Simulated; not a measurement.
## Electronic structure of C$_{2}$H$_{4}$AlI (SMILES C=[CH][AlH][I]) in real space

Input

```
crystal:
  periodic: [false, false, false]
  atoms:
    - {symbol: C, position_ang: [0.081664, -0.727078, -0.700109]}
    - {symbol: C, position_ang: [-0.152787, 0.449139, -1.316266]}
    - {symbol: Al, position_ang: [1.294997, -0.779303, 0.806199]}
    - {symbol: I, position_ang: [1.754240, -2.926380, 1.965191]}
    - {symbol: H, position_ang: [2.011531, 0.532383, 1.323681]}
    - {symbol: H, position_ang: [-0.830082, 0.545628, -2.176476]}
    - {symbol: H, position_ang: [0.324024, 1.384403, -0.990288]}
    - {symbol: H, position_ang: [-0.438727, -1.612464, -1.093452]}
basis:
  gaussian:
    orbitals: def2-TZVPD
hamiltonian:
  xc: pbe0
output: {forces: true, orbitals: {seedname: orbitals}}
```

Launched as:

```sh
dft run input.yaml --threads 1 --pin off --max-ram 2610MiB --events-out events.jsonl --progress --plain --runs-dir runs
```

Geometry: r2SCAN-D4/def2-SVP; core potentials replace the inner electrons of I.

Level of theory: isolated molecule in a Gaussian basis; Kohn-Sham density functional theory, functional PBE0.

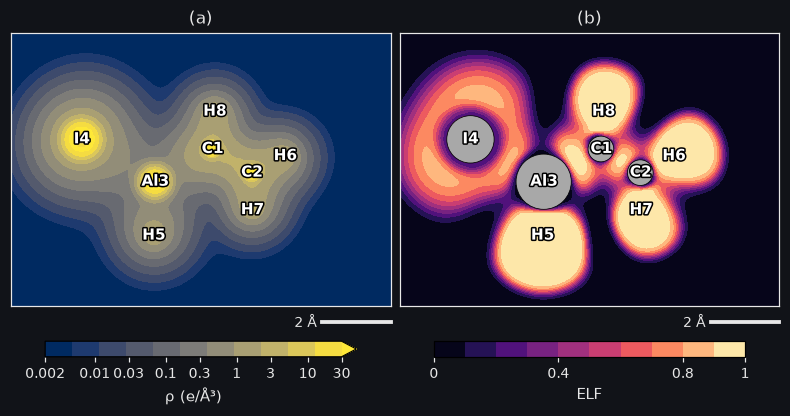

Figure 1. (a) electron density; (b) electron localisation function on the molecular plane. Grey discs cover the atomic cores in the ELF map.

Question: Describe what can be read from this map.

Answer:
- Atoms in the plane: C, Al, I and H.
- C–C (1.35 Å): ρ at the midpoint is about 2.3 e/Å³; the ELF peaks at about 0.95 between the atoms, as expected for localised, covalent bonding.
- C–Al (1.93 Å): the density is about 0.74 e/Å³ at the midpoint; the ELF peaks at about 0.95 between the atoms: a shared but strongly polarised pair.
- Al–I (2.48 Å): the density is about 0.56 e/Å³ at the midpoint; the ELF peaks at about 0.85 in the valence shell of I, 1.3 Å from its nucleus, and is about 0.80 at the midpoint.
- C–H (1.10 Å): ρ at the midpoint is about 2 e/Å³; the ELF climbs to about 1 towards the hydrogen, as it does in any bond to H; a covalent bond by its length.
- Al–H (1.58 Å): the density is about 0.56 e/Å³ at the midpoint; the ELF climbs to about 1 towards the hydrogen.
- The ELF also peaks beside I4, away from the bonds: lone-pair regions.

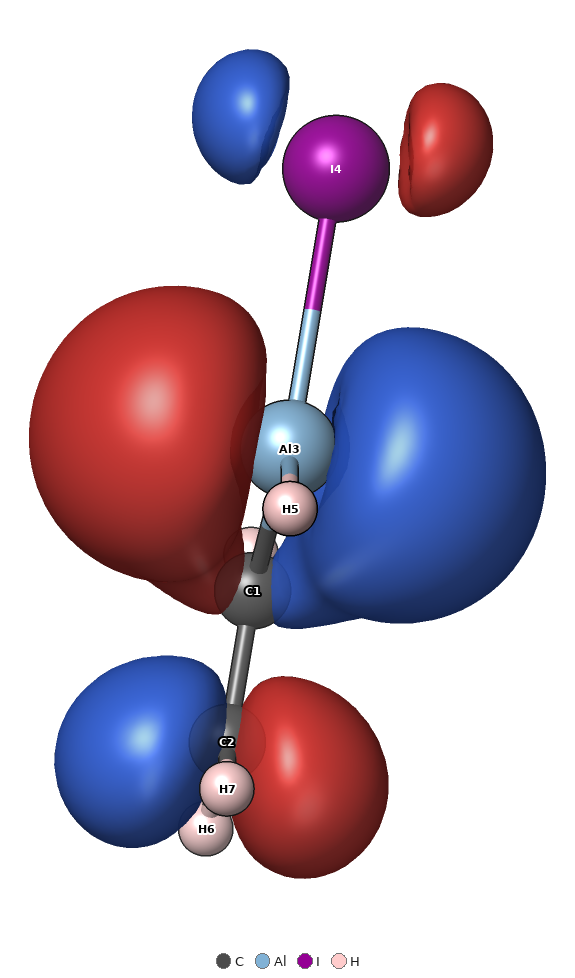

Figure 2. The LUMO at ±0.1 Å⁻³ᐟ² (red and blue are the two phases), seen at an oblique angle.

Question: Describe this orbital and give its energy.

Answer: By Hirshfeld shares it lies mainly on Al3 (about 50 %), C2 (about 20 %), I4 (about 10 %) and C1 (about 10 %); it changes sign across the molecular plane (π type); π-antibonding (a node) across C1–C2. Its energy is −1.84 eV.

Time and hardware: the run behind this (8 atoms in its input) needed 30 s (wall time) on one thread of AMD EPYC (Zen 3). The host was shared, so the time is rough. The program was a development build.
